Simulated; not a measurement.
```xyz
6
charge 0, multiplicity 1
B    -0.2690    0.4966   -0.6884
B     0.2733   -0.3931    0.6219
F    -0.1981   -1.5967    0.9269
H     0.2660    0.4336   -1.7588
H    -1.1623    1.2890   -0.5875
H     1.1334    0.0362    1.3553
```

What structure does this define?

The molecule is B₂FH₃. The point group is Cs. Coordination: 2 B trigonal planar.

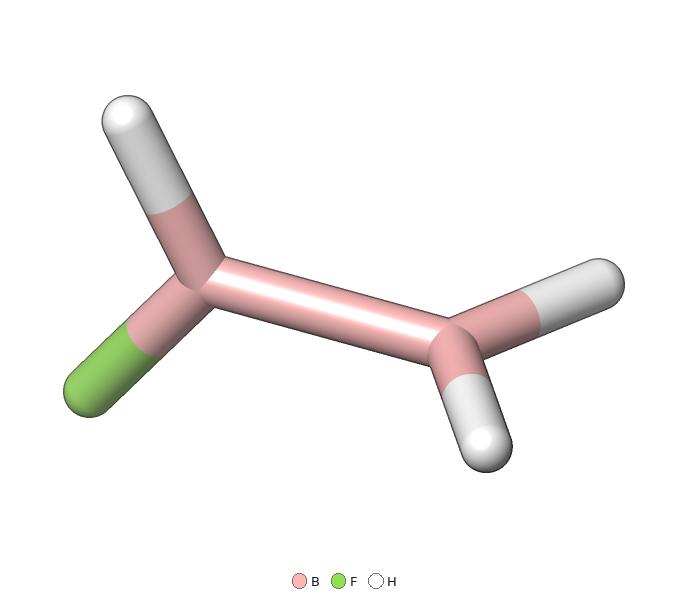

Figure made from data computed with an electronic-structure code.

Cost: the PBE-D4/def2-TZVPP run behind this (6 atoms in its input) took 0.75 s (wall time) on 2 threads of Arm Neoverse V2. The host was shared, so the time is rough. The program was a development build.
